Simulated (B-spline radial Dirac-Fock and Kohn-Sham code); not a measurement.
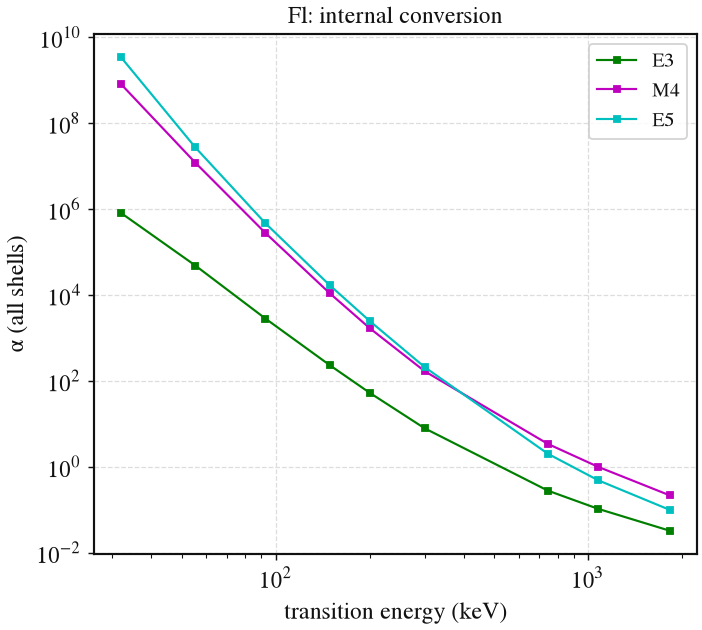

Total internal conversion coefficients against transition energy, at the marked points and joined by straight lines (also across edges). The total sums all shells and leaves out internal pair formation. Species: flerovium (Z = 114). Level of theory: a Dirac–Hartree–Slater potential of the neutral atom, no hole, surface-current nucleus; calculated with a B-spline radial atomic code.

Describe what the figure shows.

E3 goes from 811000 at 32.0 keV to 0.0324 at 1830 keV; M4 goes from 8.11 × 10⁸ at 32.0 keV to 0.216 at 1830 keV; E5 goes from 3.41 × 10⁹ at 32.0 keV to 0.0990 at 1830 keV.
